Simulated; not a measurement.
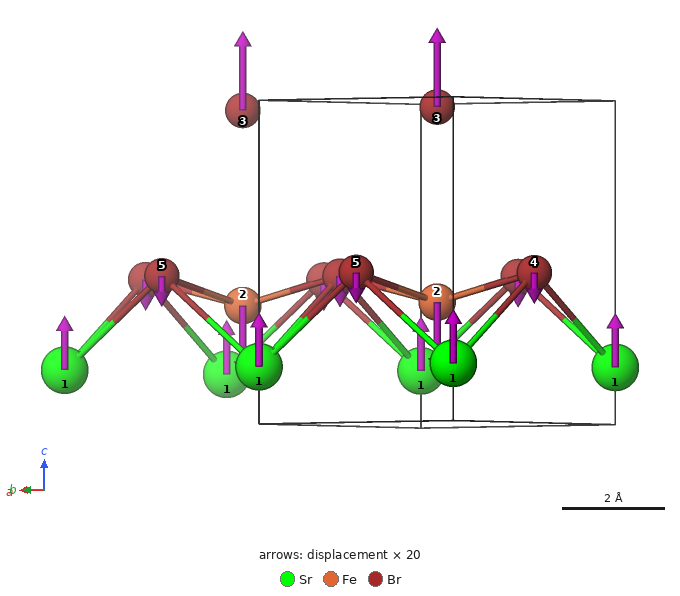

This is a relaxation of a crystal of SrFeBr₃ (built on the tetragonal perovskite type). The starting structure is drawn; purple arrows show the displacements (the part carried along by the change of the cell is left out), magnified 20 times.

The picture is a ball-and-stick view of the cell of the calculation, repeated 2 × 1 × 1 with one cell outlined, seen from a free direction.

Case: tetragonal perovskite type (P4mm, No. 99).

Computed with DFT PBE, scalar-relativistic, plane waves, PAW. Set-up: plane-wave cutoff 420 eV; k-point mesh 8 × 8 × 6; occupations gaussian; smearing width 0.1 eV; collinear spin; cell and atoms relaxed; force threshold 0.01 eV/Å; at most 80 steps.

Q: What did the optimiser do to the structure, and how much energy did it gain?

A: Br3 moves most relative to the cell: 0.079 Å along +c. Largest moves by element: Br 0.079 Å, Fe 0.071 Å, Sr 0.054 Å. The volume changes by +4.4 %, with a = b 4.998 → 4.965 Å (−0.7 %), c 6.398 → 6.766 Å (+5.8 %). Some distances before and after: Sr1–Br3 3.752 → 3.746 Å. Among the angles between lasting bonds that change: Br4–Fe2–Br4 155.4° → 152.1°, Fe2–Br5–Fe2 155.4° → 152.1°. The space group stays P4mm (No. 99). Over 4 accepted moves (6 points after the start) the energy falls by 1.6 meV per atom. The largest force component goes from 0.0097 to 0.0023 eV/Å. The pressure goes from 0.02 to 0.01 GPa. The line search rejected the trial step at point 3 of the run, counted from 0. The SCF was repeated once at an unchanged geometry on a basis and grid sized afresh for the cell, which shifted the energy by 0.2 meV per atom at most. Cost: 14 min on 1 thread of Arm Neoverse V1 (shared host), peak memory 0.7 GiB.

Limits of the set-up: without a dispersion correction the spacing of layers or molecules that only dispersion holds together is unreliable.
